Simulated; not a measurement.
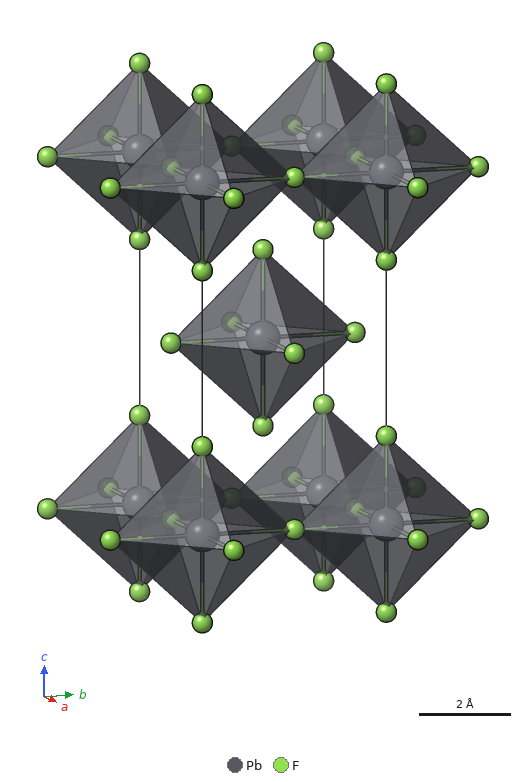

Figure 1. The structure (polyhedral view of the cell 2 times as large as that of the calculation, set on its symmetry axes, seen slightly off an axis; polyhedra are completed across the faces of the cell). An atom can appear more than once, as a periodic image.

Single-point calculation of PbF$_{4}$

System: PbF$_{4}$ (I4/mmm, 5 atoms in the cell).
Method: DFT, r2SCAN, plane waves, PAW, no spin polarisation.

The structure was built on a prototype by a generator; it need not be a known phase.

Input file:
```yaml
crystal:
  lattice:
    - [-2.1438630537, 2.1438630537, 3.9390859206]
    - [2.1438630537, -2.1438630537, 3.9390859206]
    - [2.1438630537, 2.1438630537, -3.9390859206]
  atoms:
    - { symbol: Pb, position: [0.0, 0.0, 0.0] }
    - { symbol: F, position: [0.5, 0.0, 0.5] }
    - { symbol: F, position: [0.0, 0.5, 0.5] }
    - { symbol: F, position: [0.2500875463, 0.2500875463, 0.0] }
    - { symbol: F, position: [0.7499124537, 0.7499124537, 0.0] }
basis:
  ecutwfc: 500
  ecutrho_ratio: 4
kpoints:
  mp_grid: { grid: [10, 10, 10] }
hamiltonian:
  xc: r2scan
scf:
  occupations: { method: methfessel_paxton, width: 0.1 }
  lower_state_search: standard
output:
  forces: true
  stress: true
```

Machine: 8 threads of Intel Xeon (Granite Rapids), 64 GiB of memory available, shared host.

Launch command:
```bash
dft run input.yaml --threads 8 --pin off --max-ram 15360MiB --backend cpu --events-out ev --progress --plain --runs-dir out
```

Output:
```
Engine: dft, x86_64-unknown-linux-gnu
Pseudopotentials: kind: paw
Pseudopotential: Pb, paw, valence charge 14, recommended cutoff 500 eV (meta_gga), Pb.paw
Pseudopotential: F, paw, valence charge 7, recommended cutoff 500 eV (meta_gga), F.paw
Functional definition: r2SCAN
  parameter k0 = 0.174
  parameter k1 = 0.065
  parameter a1 = 4.9479
  exchange = r2scan_x(k0 = k0, k1 = k1, a1 = a1)
  correlation = r2scan_c
Crystal: 5 atoms, lattice volume = 72.418 Å³
Basis set: ecut = 500 eV, 1847 PW (Γ), exchange–correlation on 160×160×160 points (64 copies of the dense FFT grid, shifted against one another)
Bands: 26, of which v1, the nominal top of the filled ones, is band 21 counted from 1 (20 counted from 0)
Symmetry: 16 space group operations
Space group: I4/mmm (ITA 139), of the structure as read, at distance tolerance 4.2e-5 Å
k-points: 102 of 1000
Non-local potential: Pb, projectors of the file, l = 0: 2, l = 1: 2, l = 2: 2, l = 3: 2
Non-local potential: F, projectors of the file, l = 0: 2, l = 1: 2, l = 2: 1
PAW form: soft (Blöchl's): semilocal exchange-correlation on the pseudo side does not see the compensation charge
PAW frozen core: Pb, regenerated for the run's functional (the file was generated under x = pbe(κ = 0.804, μ = 0.2195149727645171), c = pbe(β = 0.06672455060314922))
PAW frozen core: F, regenerated for the run's functional (the file was generated under x = pbe(κ = 0.804, μ = 0.2195149727645171), c = pbe(β = 0.06672455060314922))
PAW one-centre angular grid: Pb, 590 points (default); XC on 160 Gauss nodes
PAW one-centre angular grid: F, 302 points (default); XC on 160 Gauss nodes
Initial density: superposition of atomic densities (neutral atoms: chi_scale 0, normalization atom), corrected by the library's trained network
Initial wavefunctions: pseudopotential atomic-orbital guess
Functional: x = r2scan, c = r2scan; τ floored in thin density (d = 2e-4 eV/Å³)
SCF iter   1: F=—  HF=-15158.429936 eV  |F-HF|=—  |Δ(HF+E_count)|=         —  Δρ=1.15e-2  dr2=7.25e-2  dr2_τ=1.31e-1  ethr=1.77e-3  ⟨swp⟩=6.4  Hψ=12816  notcnv=0
preconditioner: auto → none  [insulator: Δε(μ)=2.834 eV  Ē_g=19.452 eV  σ=0.100 eV  W_gap=1.00  n_scr=14 (ndim 8)  ℏωp=28.3 eV  f_vac=0.135  D(μ)=-0.00/eV (n_scr^D=0)  ε∞_Penn≈3.1]
SCF iter   2: F=—  HF=-15158.470917 eV  |F-HF|=—  |Δ(HF+E_count)|=   4.10e-2  S|Δr|=    0.00e0  Δρ=6.71e-3  dr2=1.16e-2  dr2_τ=2.24e-3  ethr=1.73e-4  ⟨swp⟩=2.0  Hψ=6000  notcnv=0  defer=102
SCF iter   3: F=—  HF=-15158.469715 eV  |F-HF|=—  |Δ(HF+E_count)|=   1.20e-3  S|Δr|=    0.00e0  Δρ=2.62e-3  dr2=3.71e-3  dr2_τ=3.55e-4  ethr=2.77e-5  ⟨swp⟩=2.0  Hψ=4584  notcnv=0
automatic band count: iteration 3 solves 25 bands in place of 26: the levels show a gap, and the empty bands left out lie too high to hold charge; the band table lists the bands solved (type scf.n_extra_bands for more)
SCF iter   4: F=—  HF=-15158.469201 eV  |F-HF|=—  |Δ(HF+E_count)|=   5.14e-4  S|Δr|=    0.00e0  Δρ=1.29e-3  dr2=8.05e-4  dr2_τ=8.38e-5  ethr=8.84e-6  ⟨swp⟩=2.0  Hψ=3631  notcnv=0
SCF iter   5: F=—  HF=-15158.469025 eV  |F-HF|=—  |Δ(HF+E_count)|=   1.77e-4  S|Δr|=    0.00e0  Δρ=2.37e-4  dr2=1.18e-5  dr2_τ=3.25e-6  ethr=1.92e-6  ⟨swp⟩=2.0  Hψ=3590  notcnv=0
SCF iter   6: F=—  HF=-15158.469022 eV  |F-HF|=—  |Δ(HF+E_count)|=   2.21e-6  S|Δr|=    0.00e0  Δρ=6.10e-5  dr2=7.58e-7  dr2_τ=2.25e-7  ethr=2.81e-8  ⟨swp⟩=2.0  Hψ=4624  notcnv=0
SCF iter   7: F=-15158.469023 eV  HF=-15158.469023 eV  |F-HF|=8.86e-9  |Δ(HF+E_count)|=   5.30e-7  S|Δr|=    0.00e0  Δρ=9.11e-6  dr2=1.52e-8  dr2_τ=3.17e-9  ethr=2.38e-10  ⟨swp⟩=5.0  Hψ=10456  notcnv=0
SCF 1 converged in 7 iterations: F = -15158.469023 eV  dr2 = 1.52e-8
  greatest PAW one-centre occupation: 0.987 electrons in one spin orbital (limit 2), on the Pb atom at site 0 (counted from 0), in its partial waves of l = 2
SCF converged after 7 iterations
Stability not checked: this state was not tested for a lower state beside it, because cold or Methfessel-Paxton smearing, or corrected tetrahedra, fill the levels in a way that the test cannot read (fill_not_monotonic; see scf.lower_state_search)
Free energy (F): -15158.469023 eV
Harris-Foulkes:  -15158.469023 eV  (|F-HF|=8.86e-9)
Internal energy: -15158.469023 eV  (E = F + TS)
E sigma→0 (E₀):  -15158.469023 eV
Fermi energy:    2.531157 eV
Step filling:    the computed levels leave a gap of 2.7250 eV = 27.3 smearing widths at the electron count; against every level under it full and every level over it empty, smearing changes F+E_penalty+E_count by +2.06e-82 meV and its σ→0 estimate by -1.90e-80 meV
--- Per-component energies (eV) ---
  E_band       = -302.154790
  E_kinetic    = 1119.455898
  E_local      = -3646.217330  (includes V_loc(G=0)·N_el)
  E_nonlocal   = 649.809533
  E_hartree    = 1387.327466
  E_xc         = -516.022032
  E_vxc        = -597.388135  (∫ρ·V_xc dr)
  E_paw        = -11262.206729  (= ΣΔE_a)
  E_vpaw       = -646.338571  (= ΣTr[D̂ρ^β])
  E_aug_tail   = 0.004097  (compensation charges beyond the density's cutoff)
  E_vtau       = 43.867748  (kinetic-family band-sum trace: ∫τ·v_τ [+ j·A + Jᵃ·Aᵃ] dr)
  E_ewald      = -2891.459863
  E_core_change = 0.839936  (= ΣΔE_core)
  E_smearing   = 0.000000  (= −TS)
  E_closure    = 0.000000  (closes the sum)
  Σ components = -15158.469023   (vs F -15158.469023, Δ=0.00e0)
--- Forces (eV/Å), atoms counted from 1 ---
  atom   1  Pb    -0.00000000     0.00000000     0.00000000
  atom   2  F      0.00000000     0.00000000    -0.00000000
  atom   3  F      0.00000000     0.00000000    -0.00000000
  atom   4  F      0.00000000     0.00000000     0.01055015
  atom   5  F      0.00000000     0.00000000    -0.01055015
  max |Σ_I F_I| component: 3.47e-18 eV/Å
--- Stress (GPa, compression-positive) ---
        0.387012       0.000000       0.000000
        0.000000       0.387012       0.000000
        0.000000       0.000000       0.475865
  P = ⅓ Tr σ = 0.4166 GPa (4.166 kbar)
```

Key numbers:

- outcome: converged
- space group (tolerance 0.01 Å): I4/mmm (139)
- electrons treated: 42
- free energy: −15158.4690 eV
- Fermi energy: 2.531 eV
- pressure: 0.42 GPa
- largest force (length of the vector): 0.011 eV/Å
- wall time: 2.5 s (CPU time 16 s)
- peak memory: 0.86 GiB

Notes:

Settings chosen away from the usual ones: scf.lower_state_search = "standard", scf.occupations.method = "methfessel_paxton", scf.occupations.width = 0.1, hamiltonian.xc = "r2scan". Spin–orbit coupling is left out, which matters for Pb.
